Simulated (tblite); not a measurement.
# Run report: CH₆AlNO (charge +1), energy and gradient calculation

The run: energy and gradient calculation of CH₆AlNO, charge +1, multiplicity 2. Method and program: GFN1-xTB, U-SCC (tblite 0.8.0).

The geometry is that of the parent species in another charge or spin state. The geometry comes from this level: GFN2-xTB.

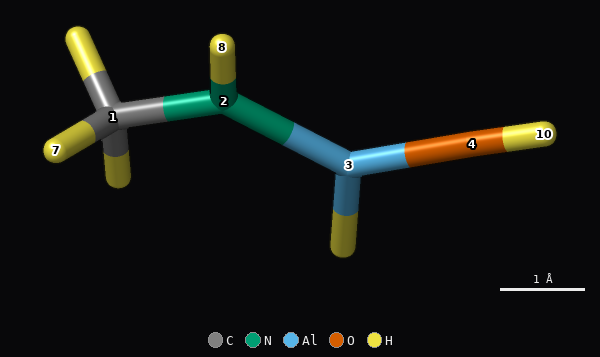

Figure 1. The structure (stick view, seen at a tilt; atoms are numbered from 1 in the order of the input). Sticks mark near contacts. Bond lengths as drawn: Al–H 1.51 Å, Al–N 1.79 Å, Al–O 1.64 Å, C–H 1.09 to 1.10 Å, C–N 1.46 Å, H–N 1.02 Å and H–O 0.95 Å.

Input file (run.py)
```python
# GFN1-xTB energy and gradient
import json
import numpy as np
from tblite.interface import Calculator

symbols = ["C", "N", "Al", "O", "H", "H", "H", "H", "H", "H"]
numbers = np.array([6, 7, 13, 8, 1, 1, 1, 1, 1, 1])
positions = np.array([  # bohr
    [-2.956117, 0.296687, -1.182043],
    [-0.247233, -0.174365, -1.137143],
    [1.773111, -0.024907, 1.570192],
    [4.823545, -0.566200, 1.513538],
    [-4.012985, -1.370278, -1.805955],
    [-3.568011, 0.772747, 0.726732],
    [-3.437620, 1.875837, -2.430282],
    [0.394632, -0.612007, -2.891092],
    [0.641978, 0.658078, 4.107339],
    [6.588681, -0.855592, 1.528675],
])

calc = Calculator("GFN1-xTB", numbers, positions, charge=1, uhf=1)
calc.set("accuracy", 0.1)
calc.add("spin-polarization", 1.0)
wfn = calc.singlepoint()

print(f"E(total): {wfn.get('energy') * 27.211386:.8f} eV")
eps = np.atleast_2d(wfn.get("orbital-energies")) * 27.211386
occ = np.atleast_2d(wfn.get("orbital-occupations"))
filled = occ.sum(axis=0) if eps.shape[0] == 1 else occ[0]
homo = np.nonzero(filled > 0.5)[0].max()
print(f"HOMO {eps[0, homo]:.4f} eV")
if homo + 1 < eps.shape[1]:
    print(f"LUMO {eps[0, homo + 1]:.4f} eV, gap {eps[0, homo + 1] - eps[0, homo]:.4f} eV")
mu = wfn.get("dipole") * 2.541746
print(f"dipole: {np.linalg.norm(mu):.4f} D, components " + " ".join(f"{c:.4f}" for c in mu))
q = wfn.get("charges")
g = wfn.get("gradient")
print("atom     charge      dE/dx        dE/dy        dE/dz   (Eh/bohr)")
for i, s in enumerate(symbols):
    print(f"{s:<2}{i + 1:<3} {q[i]:9.4f} {g[i, 0]:12.7f} {g[i, 1]:12.7f} {g[i, 2]:12.7f}")
print(f"gradient norm {np.linalg.norm(g):.6f} Eh/bohr")
out = {k: np.asarray(wfn.get(k)).tolist() for k in ("energy", "gradient", "charges", "dipole", "orbital-energies", "orbital-occupations")}
out.update(symbols=symbols, positions=(positions * 0.529177210903).tolist())
json.dump(out, open("results.json", "w"))
```

Run as:
```bash
python run.py
```

Output
```
------------------------------------------------------------
  cycle        total energy    energy error   density error
------------------------------------------------------------
      1     -13.60389124382  -1.3730789E+01   4.9057390E-01
      2     -14.00375758179  -3.9986634E-01   2.3660703E-01
      3     -14.09099623654  -8.7238655E-02   1.3727911E-01
      4     -14.08916226771   1.8339688E-03   4.2896307E-02
      5     -14.09458465835  -5.4223906E-03   2.6617671E-02
      6     -14.09521605604  -6.3139768E-04   1.1896546E-02
      7     -14.09526260825  -4.6552214E-05   5.6313951E-03
      8     -14.09530574542  -4.3137168E-05   2.4690203E-03
      9     -14.09531453276  -8.7873442E-06   4.7593885E-04
     10     -14.09531467593  -1.4316998E-07   2.7384228E-04
     11     -14.09531478152  -1.0558995E-07   7.7898770E-05
     12     -14.09531480831  -2.6791867E-08   1.7184817E-05
     13     -14.09531480849  -1.7384316E-10   7.9060461E-06
     14     -14.09531480855  -6.3081984E-11   3.1638737E-06
     15     -14.09531480858  -2.6819436E-11   5.3550696E-07
------------------------------------------------------------

 total:                                   0.037 sec
E(total): -383.55305205 eV
HOMO -17.8600 eV
LUMO -11.3973 eV, gap 6.4627 eV
dipole: 2.9447 D, components -0.4834 -0.4548 -2.8690
atom     charge      dE/dx        dE/dy        dE/dz   (Eh/bohr)
C 1      0.0640   -0.0191303    0.0010408   -0.0114661
N 2     -0.2017    0.0379432   -0.0010055    0.0298634
Al3      0.6895   -0.0128276   -0.0074125   -0.0508069
O 4     -0.5713    0.0093520   -0.0002068    0.0080059
H 5      0.1252   -0.0033939    0.0013380    0.0045309
H 6      0.0852    0.0022119   -0.0007785   -0.0025632
H 7      0.1246   -0.0033080    0.0015856    0.0045883
H 8      0.2742   -0.0002291    0.0012576    0.0064630
H 9     -0.0047   -0.0014494    0.0022056    0.0097272
H 10     0.4149   -0.0091688    0.0019757    0.0016574
gradient norm 0.078100 Eh/bohr
```

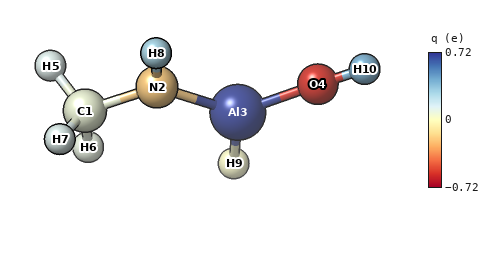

Figure 2. Mulliken charges, as the colour of each atom (ball-and-stick view, seen at a tilt; atoms are numbered from 1 in the order of the input). By element: C +0.06, N −0.20, Al +0.69, O −0.57 and H 0.00 to +0.41 e.

Summary

| quantity | value |
| --- | --- |
| outcome | converged |
| total energy | −14.095315 hartree |
| basis functions | 33 |
| largest force | 2.721 eV/Å |
| hardware | 1 thread of Intel Xeon @ 2.50GHz (Skylake/Cascade Lake), 189 GiB of memory available, shared host |
| peak memory | 0.067 GiB |

Timing: the tblite run behind this (10 atoms in its input) took 0.37 s on one thread of Intel Xeon at 2.5 GHz (Skylake/Cascade Lake). The machine was shared with other jobs.
